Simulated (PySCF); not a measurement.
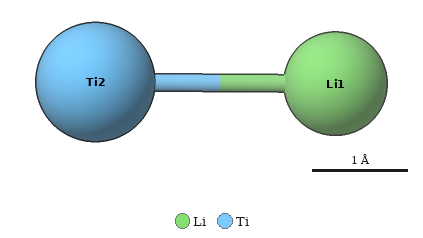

The structure (ball-and-stick view, seen on its broad side; atoms are numbered from 1 in the order of the input). Sticks mark near contacts. Bond lengths as drawn: Li–Ti 2.55 Å.

## Single-point calculation of LiTi

The run: single-point calculation of LiTi, multiplicity 2. Method and program: UHF/6-31g, mp2 (PySCF 2.14.0).

The program's output:
```
PySCF version 2.14.0

[INPUT] verbose = 4
[INPUT] num. atoms = 2
[INPUT] num. electrons = 25
[INPUT] charge = 0
[INPUT] spin (= nelec alpha-beta = 2S) = 1
[INPUT] symmetry False subgroup None
[INPUT] Mole.unit = angstrom
[INPUT] Symbol           X                Y                Z      unit          X                Y                Z       unit  Magmom
[INPUT]  1 Li     0.000000000000   0.000000000000   0.000000000000 AA    0.000000000000   0.000000000000   0.000000000000 Bohr   0.0
[INPUT]  2 Ti     0.000000000000   0.000000000000   2.550000000000 AA    0.000000000000   0.000000000000   4.818801617641 Bohr   0.0

nuclear repulsion = 13.6963513414588
number of shells = 16
number of NR pGTOs = 112
number of NR cGTOs = 36
basis = 6-31g
ecp = {}

******** <class 'pyscf.soscf.newton_ah.SecondOrderUHF'> ********
method = SecondOrderUHF
initial guess = minao
damping factor = 0
level_shift factor = 0
DIIS = <class 'pyscf.scf.diis.CDIIS'>
diis_start_cycle = 1
diis_space = 8
diis_damp = 0
SCF conv_tol = 1e-09
SCF conv_tol_grad = None
SCF max_cycles = 50
direct_scf = True
direct_scf_tol = 1e-13
number electrons alpha = 13  beta = 12
******** <class 'pyscf.scf.uhf.UHF'> Newton solver flags ********
SCF tol = 1e-09
conv_tol_grad = None
max. SCF cycles = 50
direct_scf = True
direct_scf_tol = 1e-13
max_cycle_inner = 12
max_stepsize = 0.05
ah_start_tol = 1e+09
ah_level_shift = 0
ah_conv_tol = 1e-12
ah_lindep = 1e-14
ah_start_cycle = 1
ah_max_cycle = 40
ah_grad_trust_region = 2.5
kf_interval = 4
kf_trust_region = 5
canonicalization = True
Set conv_tol_grad to 3.16228e-05

WARN: alpha nocc = 13  HOMO 0.00542151076058727 >= LUMO 0.0054215107605884

  beta  nocc = 12  HOMO = -0.0471388647610917  LUMO = 0.00542151076058727

WARN: HOMO 0.00542151076058727 >= LUMO 0.00542151076058727

Initial guess E= -854.953052748839  |g|= 0.485557
macro= 0  E= -855.473995730382  delta_E= -0.520943  |g|= 0.280632  3 KF 17 JK
macro= 1  E= -855.614949780714  delta_E= -0.140954  |g|= 0.15564  3 KF 18 JK
macro= 2  E= -855.693985075445  delta_E= -0.0790353  |g|= 0.0714216  4 KF 21 JK
macro= 3  E= -855.710003026266  delta_E= -0.016018  |g|= 0.0134572  3 KF 14 JK
macro= 4  E= -855.71049065122  delta_E= -0.000487625  |g|= 2.8209e-05  4 KF 17 JK
macro= 5  E= -855.710490651221  delta_E= -4.54747e-13  |g|= 1.00075e-05  1 KF 2 JK
Canonicalize SCF orbitals
macro X = 6  E=-855.710490651221  |g|= 1.00075e-05  total 19 KF 96 JK
converged SCF energy = -855.710490651221  <S^2> = 1.816105  2S+1 = 2.8747904

******** <class 'pyscf.mp.ump2.UMP2'> ********
nocc = (np.int64(13), np.int64(12)), nmo = (36, 36)
E(UMP2) = -855.865574658175  E_corr = -0.155084006954832
E(SCS-UMP2) = -855.860146677607  E_corr = -0.14965602638675
E_corr(same-spin) = -0.0420516714912096
E_corr(oppo-spin) = -0.113032335463622
Dipole moment(X, Y, Z, Debye): -0.00000,  0.00000, -1.79533
orbital energies (hartree): [array([-0.405 , -0.2678, -0.1675,  0.0149,  0.0176,  0.0308]), array([-1.7705, -0.4075, -0.2452,  0.0233,  0.0266,  0.0305])]
```

This output came from the following input.

Input file:
```python
from pyscf import gto, scf, mp

mol = gto.M(
    atom='Li 0 0 0; Ti 0 0 2.55',
    basis='6-31g',
    charge=0,
    spin=1,
    verbose=4,
)
mf = scf.UHF(mol)
mf = mf.newton()
mf.kernel()
mp.MP2(mf).kernel()
mf.dip_moment()
print('orbital energies (hartree):', [e[max(0, n-3):n+3].round(4) for e, n in zip(mf.mo_energy, mol.nelec)])
```

Launched with:
```bash
python input.py
```

Results in brief:

| quantity | value |
| --- | --- |
| outcome | converged |
| SCF energy | −855.710491 hartree |
| ⟨S²⟩ | 1.816 |
| dipole moment | 1.80 D |
| hardware | 1 CPU thread, shared host |
| wall time | 1.9 s |

⟨S²⟩ is 1.82 against 0.75 for a pure state: the solution is spin-contaminated.
